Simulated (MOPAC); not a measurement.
# SiSbH3F (SMILES [F][Sb][SiH3]) at PM6-D3

Aim: the vertical ionisation energy of SiSbH3F at PM6-D3, from 2 runs. 

Program for the calculation: MOPAC 23.2.5.

7 further runs of the same task are left out: 7 set aside as unsound or not needed.

## Step 1: The molecule

The species is SiSbH3F (6 atoms), meant as a doublet with charge 0. SMILES: `[F][Sb][SiH3]`. The shape was relaxed beforehand at PM6-D3.

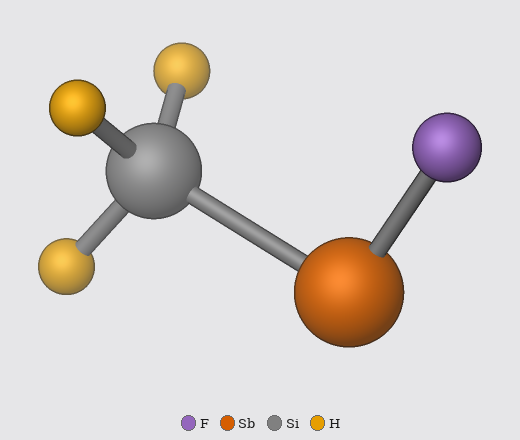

The structure, seen from a chosen angle (fluorine purple, antimony orange, silicon grey, hydrogen amber).

## Step 2: Vibrational wavenumbers at PM6-D3

The input, mol.mop:

```
THERMO UHF FORCE PM6-D3 AUX(PRECISION=6) T=10M THREADS=1
FH3SbSi charge 0
[F][Sb][SiH3]
F      1.370319 1    -1.960723 1     1.451790 1
Sb    -0.278303 1    -1.915507 1     0.291005 1
Si    -0.277832 1     0.558737 1    -0.347789 1
H     -1.481290 1     0.792529 1    -1.236277 1
H      0.928654 1     0.999477 1    -1.139390 1
H     -0.417214 1     1.506597 1     0.817801 1
```

Command:

```bash
$ mopac mol.mop
```

mol.out, shortened:

```text
MOPAC v23.2.5
PM6-D3 CALCULATION RESULTS
[...]
           Empirical Formula: H3 F Sb Si  =     6 atoms
      MOLECULAR POINT GROUP   :   Cs
[...]
 DIPOLE           X         Y         Z       TOTAL
 POINT-CHG.     5.413    -2.156    -0.000     5.827
 HYBRID        -2.546     2.461    -0.000     3.541
 SUM            2.868     0.305    -0.001     2.884
          GRADIENT NORM =   0.02917
[...]
          ZERO POINT ENERGY      15.698 KCAL/MOL
[...]
 FREQUENCY            23.51         Si3 -- H 6         +33.4% (999.0%)      0.1%
[...]
 FREQUENCY           120.25         Sb2 -- Si3         +28.2% (170.8%)      6.2%
[...]
 FREQUENCY           902.55         Si3 -- H 4         +45.7% ( 57.5%)      2.1%
[...]
 FREQUENCY          2036.90         Si3 -- H 6         +34.4% ( 58.8%)     98.0%
[...]
 FREQUENCY          2074.63         Si3 -- H 6         +49.8% ( 70.7%)     98.3%
[...]
 FREQUENCY          2075.28         Si3 -- H 4         +68.6% ( 82.9%)     99.6%
[...]
   TEMP. (K)   PARTITION FUNCTION   H.O.F.    ENTHALPY  HEAT CAPACITY ENTROPY
                                   KCAL/MOL   CAL/MOLE    CAL/K/MOL  CAL/K/MOL
 298.00  VIB.     0.3320D+02                  1686.9820    10.5365    12.6214
         ROT.     0.1363D+06                   888.2803     2.9808    26.4750
         INT.     0.4526D+07                  2575.2623    13.5173    39.0964
         TRA.     0.2178D+28                  1480.4672     4.9680    41.3299
         TOT.                      -68.197    4055.7295    18.4853    80.4263
 200.00  VIB.     0.1270D+02                   803.5056     7.3545     9.0687
         ROT.     0.7495D+05                   596.1613     2.9808    25.2864
[...]
           FORCE CONSTANT IN CARTESIAN COORDINATES (Millidynes/A)
    ATOM   CHEMICAL       X               Y               Z
   NUMBER   SYMBOL  FORCE CONSTANT  FORCE CONSTANT  FORCE CONSTANT
      1       F        3.051448        0.114502        0.004909
      2      Sb        3.209849        2.415833        0.072123
      3      Si        3.622091        3.967358        3.582000
      4       H        2.407891        0.337269        0.275923
      5       H        0.526188        0.773224        1.678567
      6       H        0.526160        0.773224        1.678596
[...]
 * JOB ENDED NORMALLY *
[...]
```

Wall time 0.26 s (1 thread of AMD EPYC 7R43 (Zen 3), shared host).

## Step 3: The singlet cation: the energy at PM6-D3

The input, input.mop:

```
DISP 1SCF CHARGE=1 PM6-D3 THREADS=1 AUX(PRECISION=6)


F      1.370319 1    -1.960723 1     1.451790 1
Sb    -0.278303 1    -1.915507 1     0.291005 1
Si    -0.277832 1     0.558737 1    -0.347789 1
H     -1.481290 1     0.792529 1    -1.236277 1
H      0.928654 1     0.999477 1    -1.139390 1
H     -0.417214 1     1.506597 1     0.817801 1
```

Command:

```bash
$ mopac input.mop
```

input.out, shortened:

```text
MOPAC v23.2.5
PM6-D3 CALCULATION RESULTS
[...]
           Empirical Formula: H3 F Sb Si  =     6 atoms
      MOLECULAR POINT GROUP   :   Cs
[...]
     SCF FIELD WAS ACHIEVED
[...]
                              SUM =        137.25000 KCAL/MOL = FINAL HEAT OF FORMATION
          TOTAL ENERGY            =       -702.89921 EV
          ELECTRONIC ENERGY       =      -1333.42351 EV
          CORE-CORE REPULSION     =        630.52430 EV
          COSMO AREA              =        129.07 SQUARE ANGSTROMS
          COSMO VOLUME            =        123.66 CUBIC ANGSTROMS
          IONIZATION POTENTIAL    =         15.798720 EV
          HOMO LUMO ENERGIES (EV) =        -15.799 -7.861
          NO. OF FILLED LEVELS    =          9
          MOLECULAR WEIGHT        =        171.8576         POINT GROUP:  Cs
[...]
                             CARTESIAN COORDINATES
   1    F        1.370319000    -1.960723000     1.451790000
   2   Sb       -0.278303000    -1.915507000     0.291005000
   3   Si       -0.277832000     0.558737000    -0.347789000
   4    H       -1.481290000     0.792529000    -1.236277000
   5    H        0.928654000     0.999477000    -1.139390000
   6    H       -0.417214000     1.506597000     0.817801000
           Empirical Formula: H3 F Sb Si  =     6 atoms
      MOLECULAR POINT GROUP   :   Cs
[...]
              NET ATOMIC CHARGES AND DIPOLE CONTRIBUTIONS
  ATOM NO.   TYPE          CHARGE      No. of ELECS.   s-Pop       p-Pop       d-Pop
    1          F          -0.438648        7.4386     1.97075     5.46790
    2         Sb           1.169046        3.8310     1.61357     2.20973     0.00765
    3         Si           0.265409        3.7346     1.22973     2.12775     0.37711
    4          H          -0.006432        1.0064     1.00643
    5          H           0.005428        0.9946     0.99457
    6          H           0.005196        0.9948     0.99480
 DIPOLE           X         Y         Z       TOTAL
 POINT-CHG.    -4.280     1.154    -3.283     5.516
 HYBRID         2.388     1.082     1.389     2.967
 SUM           -1.892     2.236    -1.894     3.488
[...]
 * JOB ENDED NORMALLY *
[...]
```

Wall time 0.06 s (1 thread of AMD EPYC 7R43 (Zen 3), shared host).

## Step 4: Outcome

At PM6-D3:

| quantity | value |
| --- | --- |
| run 2, PM6-D3: heat of formation | -68.2 kcal/mol |
| run 2, PM6-D3: lowest harmonic wavenumber | 24 cm⁻¹ |
| run 2, PM6-D3: highest harmonic wavenumber | 2075 cm⁻¹ |
| run 2, PM6-D3: zero-point energy | 65.7 kJ/mol |
| singlet cation: total energy | -25.83107 Eh |
| singlet cation: HOMO energy | -15.80 eV |
| singlet cation: LUMO energy | -7.86 eV |
| singlet cation: HOMO–LUMO gap | 7.94 eV |
| singlet cation: dispersion energy | -3.14 kJ/mol |
| singlet cation: heat of formation | 137.2 kcal/mol |
| vertical ionisation energy (to the singlet cation) | 8.909 eV |

What this shows: The vertical ionisation energy comes to 8.91 eV (205 kcal/mol). Only the singlet of the ionised species was computed; a triplet could lie lower. All 12 modes (run 2, PM6-D3) are real, though the softest (24 cm⁻¹) is within numerical noise.
